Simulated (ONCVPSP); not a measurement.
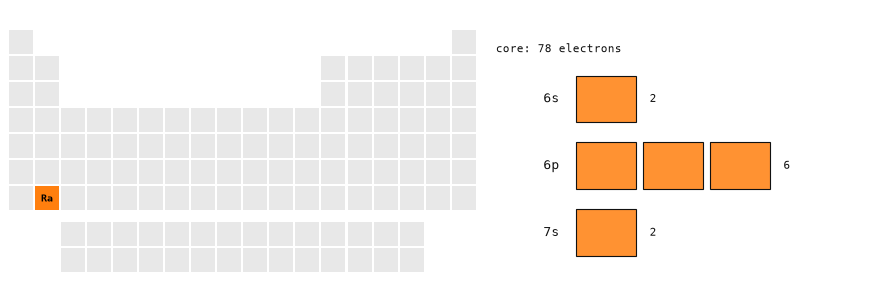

Figure 1. Left, the place of radium in the periodic table; right, the valence shells of the reference configuration: a box for each of the 2l + 1 orbitals, shaded by the share of the shell that is filled, with the electron count at the right. The shells are those of the unaltered input.

Pseudopotential generation for Ra

Radium (Ra, Z = 88), core [Xe] 4f14 5d10, reference valence 6s2 6p6 7s2, valence charge 10. (This line and the method describe the unaltered input from which the odd one was made.) Computed at this level: ONCV potential, PBE, scalar-relativistic, made with ONCVPSP 4.0.1.

**Input**
```
# ATOM AND REFERENCE CONFIGURATION
# atsym  z   nc   nv     iexc    psfile
  Ra 88.00   13    3        4      upf
#
#   n    l    f
    1    0    2.00
    2    0    2.00
    2    1    6.00
    3    0    2.00
    3    1    6.00
    3    2   10.00
    4    0    2.00
    4    1    6.00
    4    2   10.00
    4    3   14.00
    5    0    2.00
    5    1    6.00
    5    2   10.00
    6    0    2.00
    6    1    6.00
    7    0    2.00
#
# PSEUDOPOTENTIAL AND OPTIMIZATION
# lmax
    2
#
#   l,   rc,      ep,       ncon, nbas, qcut
    0    2.95    0.00    3    7    4.80
    1    2.85    0.00    4    7    5.90
    2    2.80    0.43    4    8    3.00
#
# LOCAL POTENTIAL
# lloc, lpopt,  rc(5),   dvloc0
    4    5    1.90    3.00
#
# VANDERBILT-KLEINMAN-BYLANDER PROJECTORs
# l, nproj, debl
    0    5    0.40
    1    1    2.30
    2    2    2.20
#
# MODEL CORE CHARGE
# icmod, fcfact, rcfact
    2    0.25    1.20
#
# LOG DERIVATIVE ANALYSIS
# epsh1, epsh2, depsh
   -3.00    5.00    0.02
#
# OUTPUT GRID
# rlmax, drl
    6.00    0.01
#
# TEST CONFIGURATIONS
# ncnf
    4
# nvcnf
#   n    l    f
    3
    6    0    2.00
    6    1    6.00
    7    0    1.00
#
    3
    6    0    2.00
    6    1    6.00
    7    0    0.00
#
    3
    6    0    2.00
    6    1    6.00
    7    0    1.50
#
    4
    6    0    2.00
    6    1    6.00
    7    0    0.00
    6    2    1.00
#
```

Hardware: 1 CPU thread, shared host.

Command:
```bash
oncvpsp.x < Ra.dat > Ra.out
```

**Log (extracts)**
```
ONCVPSP  (Optimized Norm-Conservinng Vanderbilt PSeudopotential)
scalar-relativistic version 4.0.1

#   n    l    f        energy (Ha)
    1    0    2.00    -3.8309009E+03
    2    0    2.00    -7.0402255E+02
    2    1    6.00    -5.9288558E+02
    3    0    2.00    -1.7463542E+02
    3    1    6.00    -1.4342973E+02
    3    2   10.00    -1.1457413E+02
    4    0    2.00    -4.2846105E+01
    4    1    6.00    -3.2640982E+01
    4    2   10.00    -2.1766859E+01
    4    3   14.00    -1.0014265E+01
    5    0    2.00    -8.9099918E+00
    5    1    6.00    -5.8659073E+00
    5    2   10.00    -2.5431269E+00
    6    0    2.00    -1.2849717E+00
    6    1    6.00    -6.0928112E-01
    7    0    2.00    -1.2059893E-01

Reference configufation results
  iterations    23
  all-electron total energy (Ha)   -2.49743103D+04

Begin loop to  construct optimized pseudo wave functions
and semi-local pseudopoentials for all angular momenta

   Wellstate for l =  0  n =  8
     eigenvalue =   0.2794
     asymptotic potential =   0.7794
     half-point radius =  8.1801

   Wellstate for l =  0  n =  9
     eigenvalue =   0.6794
     asymptotic potential =   1.1794
     half-point radius =  8.5017

   Wellstate for l =  0  n = 10
     eigenvalue =   1.0794
     asymptotic potential =   1.5794
     half-point radius =  8.8992

Calculating optimized projector #   1

 for l=   0

    Fraction of norm inside rc  0.977303
    Optimizing pswf for qcut=   4.80 a_B^-1,  ecut=  11.51 Ha
    Residual kinetic energy error=  1.03D-07 Ha

    Energy error per electron        Cutoff
         Ha          eV             Ha
         0.01000     0.27211        4.47
         0.00100     0.02721        6.56
         0.00010     0.00272        8.15
         0.00001     0.00027        9.30

Calculating optimized projector #   2

 for l=   0

    Fraction of norm inside rc  0.103770
    Optimizing pswf for qcut=   4.80 a_B^-1,  ecut=  11.51 Ha
    Residual kinetic energy error=  7.11D-08 Ha

    Energy error per electron        Cutoff
         Ha          eV             Ha
         0.01000     0.27211        1.87
         0.00100     0.02721        5.97
         0.00010     0.00272        7.83
         0.00001     0.00027        9.12

Calculating optimized projector #   3

 for l=   0

    Fraction of norm inside rc  0.139348
    Optimizing pswf for qcut=   4.80 a_B^-1,  ecut=  11.51 Ha
    Residual kinetic energy error=  1.67D-07 Ha

    Energy error per electron        Cutoff
         Ha          eV             Ha
         0.01000     0.27211        3.72
         0.00100     0.02721        6.58
         0.00010     0.00272        8.33
         0.00001     0.00027        9.66

Calculating optimized projector #   4

 for l=   0

    Fraction of norm inside rc  0.125103
    Optimizing pswf for qcut=   4.80 a_B^-1,  ecut=  11.51 Ha
    Residual kinetic energy error=  3.52D-07 Ha

    Energy error per electron        Cutoff
         Ha          eV             Ha
         0.01000     0.27211        4.46
         0.00100     0.02721        6.94
         0.00010     0.00272        8.64
         0.00001     0.00027       10.07

Calculating optimized projector #   5

 for l=   0

    Fraction of norm inside rc  0.105388
    Optimizing pswf for qcut=   4.80 a_B^-1,  ecut=  11.51 Ha
    Residual kinetic energy error=  8.12D-07 Ha

    Energy error per electron        Cutoff
         Ha          eV             Ha
         0.01000     0.27211        4.87
         0.00100     0.02721        7.32
         0.00010     0.00272        8.99
         0.00001     0.00027       10.43

Calculating optimized projector #   1

 for l=   1

    Fraction of norm inside rc  0.862489
    Optimizing pswf for qcut=   5.89 a_B^-1,  ecut=  17.36 Ha
    Residual kinetic energy error=  2.93D-08 Ha

    Energy error per electron        Cutoff
         Ha          eV             Ha
         0.01000     0.27211        5.54
         0.00100     0.02721        8.95
         0.00010     0.00272       11.30
         0.00001     0.00027       13.20

WARNING wellstate: moderately localized bound state found for n= 6 l=  2
WARNING scattering state with energy  0.05000000
WARNING will be used for the first projector

   Wellstate for l =  2  n =  7
     eigenvalue =   0.0500
     asymptotic potential =   0.5500
     half-point radius = 26.1518

   Wellstate for l =  2  n =  8
     eigenvalue =   2.2500
     asymptotic potential =   2.7500
     half-point radius =  4.4188

Calculating optimized projector #   1

 for l=   2

    Fraction of norm inside rc  0.066956
    Optimizing pswf for qcut=   3.01 a_B^-1,  ecut=   4.52 Ha
    Residual kinetic energy error=  1.01D-05 Ha

    Energy error per electron        Cutoff
         Ha          eV             Ha
         0.01000     0.27211        1.56
         0.00100     0.02721        2.67
         0.00010     0.00272        3.62
         0.00001     0.00027        4.53

Calculating optimized projector #   2

 for l=   2

    Fraction of norm inside rc  0.213964
    Optimizing pswf for qcut=   3.01 a_B^-1,  ecut=   4.52 Ha
    Residual kinetic energy error=  1.32D-02 Ha

    Energy error per electron        Cutoff
         Ha          eV             Ha
         0.01000     0.27211        4.82
         0.00100     0.02721        7.32
         0.00010     0.00272       23.33
         0.00001     0.00027       36.74

Construct Vanderbilt / Kleinmman-Bylander projectors

B matrix Hermiticity error, ll=   0
   1   2    8.1236E-05
   1   3   -1.2101E-04
   2   3    1.1277E-05
   1   4    1.4384E-04
   2   4   -2.2302E-05
   3   4    1.3143E-05
   1   5   -1.6378E-04
   2   5    3.2772E-05
   3   5   -2.5871E-05
   4   5    1.2990E-05

  Orthonormal projector coefficients  1.0453E+01  3.6935E+00  8.0731E-01  2.9268E-01 -1.8090E-01

B matrix Hermiticity error, ll=   2
   1   2    5.4427E-05

  Orthonormal projector coefficients  1.6245E+00  4.1901E-01

Model core correction analysis
  based on d2Exc/dn_idn_j

d2excae - all-electron derivatives

   -2.335909D-02   -1.855409D-02   -1.455308D-03
   -1.855395D-02   -2.065963D-02   -3.320317D-03
   -1.454799D-03   -3.318882D-03   -2.393811D-02

d2excps - pseudofunction derivatives with no core correction

   -3.776999D-02   -2.280942D-02   -2.871755D-03
   -2.281018D-02   -2.287457D-02   -3.728323D-03
   -2.872411D-03   -3.726883D-03   -2.410076D-02

rms 2nd derivative error    5.303863E-03

amplitude prefactor, scale prefactor
    9.4874    1.1738

d2excps - pseudofunction derivatives with core correction

   -2.103333D-02   -1.746853D-02   -1.411159D-03
   -1.746824D-02   -2.064456D-02   -3.302767D-03
   -1.410637D-03   -3.301310D-03   -2.396260D-02

rms 2nd derivative error    9.292628E-04

Pseudoatom total energy  -24.483929

Diagnostic tests using Vanderbilt-Kleinman-Bylander pseudopotentials
  1 or more projectors used as specified by nproj input data

   l    rcore       rmatch      e in        delta e   norm test  slope test

   0   2.9515145   3.0411288  -1.2849717   0.0000119   1.0001461   1.0001446
   0   2.9515145   3.0411288  -0.1205989   0.0000049   1.0000527   0.9999686
   0   2.9515145   3.0411288   0.2794011   0.0000457   1.0001054   1.0001054
   0   2.9515145   3.0411288   0.6794011   0.0000463   1.0001293   1.0001293
   0   2.9515145   3.0411288   1.0794011   0.0000403   1.0001622   1.0001622

   1   2.8645408   2.9515145  -0.6092811  -0.0000006   0.9999982   1.0000012

   2   2.8135917   2.8990184   0.0500000   0.0000011   1.0000530   1.0000530
   2   2.8135917   2.8990184   2.2500000   0.0000329   1.0001809   1.0001809

 Testing for bound ghosts
   n   l    E NL Schr. Eq   E Basis Diag.   E Cutoff

   1   0       -1.284960       -1.284960     51.71
   2   0       -0.120594       -0.112565     51.71

   2   1       -0.609282       -0.609234     18.98

   3   2       -0.048224       -0.039150     43.42

 Testing for highly-localized positive-energy ghosts
       l    <radius>/rc     E Basis Diag.   E Cutoff

       0        0.587909        8.471302     51.71  WARNING - GHOST(+)

       0        0.933301       36.523309     51.71  WARNING - GHOST(+)

Test configuration 0

   n   l     f        eae           eps        diff
   1   0  2.0000-3830.90094581
   2   0  2.0000 -704.02254607
   2   1  6.0000 -592.88558064
   3   0  2.0000 -174.63541542
   3   1  6.0000 -143.42973143
   3   2 10.0000 -114.57413411
   4   0  2.0000  -42.84610549
   4   1  6.0000  -32.64098220
   4   2 10.0000  -21.76685889
   4   3 14.0000  -10.01426514
   5   0  2.0000   -8.90999178
   5   1  6.0000   -5.86590726
   5   2 10.0000   -2.54312686
   6   0  2.0000   -1.28497173   -1.28495983    1.19D-05
   6   1  6.0000   -0.60928112   -0.60928168   -5.68D-07
   7   0  2.0000   -0.12059893   -0.12059398    4.95D-06

    Total energies and differences
      AE_ref= -2.49743103D+04  AE_tst= -2.49743103D+04  dif=  0.00D+00
      PS_ref= -2.44839288D+01  PS_tst= -2.44839288D+01  dif= -2.49D-14
      PSP excitation error=  2.49D-14

Test configuration 1

   n   l     f        eae           eps        diff
   1   0  2.0000-3831.11208771
   2   0  2.0000 -704.23353264
   2   1  6.0000 -593.09655715
   3   0  2.0000 -174.84636500
   3   1  6.0000 -143.64067711
   3   2 10.0000 -114.78508317
   4   0  2.0000  -43.05696922
   4   1  6.0000  -32.85182607
   4   2 10.0000  -21.97768594
   4   3 14.0000  -10.22508493
   5   0  2.0000   -9.12050053
   5   1  6.0000   -6.07626928
   5   2 10.0000   -2.75315950
   6   0  2.0000   -1.49371631   -1.49419230   -4.76D-04
   6   1  6.0000   -0.81570177   -0.81564107    6.07D-05
   7   0  1.0000   -0.28321674   -0.28322833   -1.16D-05

    Total energies and differences
      AE_ref= -2.49743103D+04  AE_tst= -2.49741101D+04  dif=  2.00D-01
      PS_ref= -2.44839288D+01  PS_tst= -2.42837648D+01  dif=  2.00D-01
      PSP excitation error= -3.53D-05

Test configuration 2

   n   l     f        eae           eps        diff
   1   0  2.0000-3831.35967005
   2   0  2.0000 -704.48080411
   2   1  6.0000 -593.34380972
   3   0  2.0000 -175.09355671
   3   1  6.0000 -143.88786117
   3   2 10.0000 -115.03227425
   4   0  2.0000  -43.30398702
   4   1  6.0000  -33.09880451
   4   2 10.0000  -22.22463120
   4   3 14.0000  -10.47201574
   5   0  2.0000   -9.36681515
   5   1  6.0000   -6.32229822
   5   2 10.0000   -2.99855427
   6   0  2.0000   -1.73618819   -1.73755258   -1.36D-03
   6   1  6.0000   -1.05320931   -1.05301225    1.97D-04

    Total energies and differences
      AE_ref= -2.49743103D+04  AE_tst= -2.49737372D+04  dif=  5.73D-01
      PS_ref= -2.44839288D+01  PS_tst= -2.39107796D+01  dif=  5.73D-01
      PSP excitation error= -1.32D-04

Test configuration 3

   n   l     f        eae           eps        diff
   1   0  2.0000-3831.00144089
   2   0  2.0000 -704.12298099
   2   1  6.0000 -592.98601152
   3   0  2.0000 -174.73583655
   3   1  6.0000 -143.53015106
   3   2 10.0000 -114.67455501
   4   0  2.0000  -42.94649373
   4   1  6.0000  -32.74136276
   4   2 10.0000  -21.86723292
   4   3 14.0000  -10.11463637
   5   0  2.0000   -9.01024266
   5   1  6.0000   -5.96610098
   5   2 10.0000   -2.64319147
   6   0  2.0000   -1.38455332   -1.38473418   -1.81D-04
   6   1  6.0000   -0.70798001   -0.70795557    2.44D-05
   7   0  1.5000   -0.19930253   -0.19930263   -9.88D-08

    Total energies and differences
      AE_ref= -2.49743103D+04  AE_tst= -2.49742305D+04  dif=  7.97D-02
      PS_ref= -2.44839288D+01  PS_tst= -2.44041927D+01  dif=  7.97D-02
      PSP excitation error= -1.23D-05

Test configuration 4

   n   l     f        eae           eps        diff
   1   0  2.0000-3831.07637957
   2   0  2.0000 -704.19611533
   2   1  6.0000 -593.05917011
   3   0  2.0000 -174.80915138
   3   1  6.0000 -143.60347301
   3   2 10.0000 -114.74774658
   4   0  2.0000  -43.01995806
   4   1  6.0000  -32.81481034
   4   2 10.0000  -21.94063179
   4   3 14.0000  -10.18804306
   5   0  2.0000   -9.08357134
   5   1  6.0000   -6.03932861
   5   2 10.0000   -2.71579336
   6   0  2.0000   -1.45645012   -1.45989254   -3.44D-03
   6   1  6.0000   -0.78234319   -0.78286643   -5.23D-04
   6   2  1.0000   -0.20325949   -0.20301621    2.43D-04

    Total energies and differences
      AE_ref= -2.49743103D+04  AE_tst= -2.49740501D+04  dif=  2.60D-01
      PS_ref= -2.44839288D+01  PS_tst= -2.42232034D+01  dif=  2.61D-01
      PSP excitation error= -5.46D-04
```

**What the run reported**

| quantity | value |
| --- | --- |
| outcome | generated |
| ghost flags of the generator | 0 GHOST(-), 2 GHOST(+) |
| largest excitation error printed | 15 meV |
| wall time | 10 s |

**What is odd here**

The input is odd on purpose: nproj of l = 0 set to 5. The program ran to the end. The all-electron atom is untouched: its total energy equals that from the unaltered input (−24974.3103 Ha). The pseudo-atom's total energy moves by +5.0×10⁻⁵ Ha, so the potential, or the configuration in which it is tested, is another one. Warnings of the program, in the generation or the tests: wellstate: moderately localized bound state found for n= 6 l= 2.
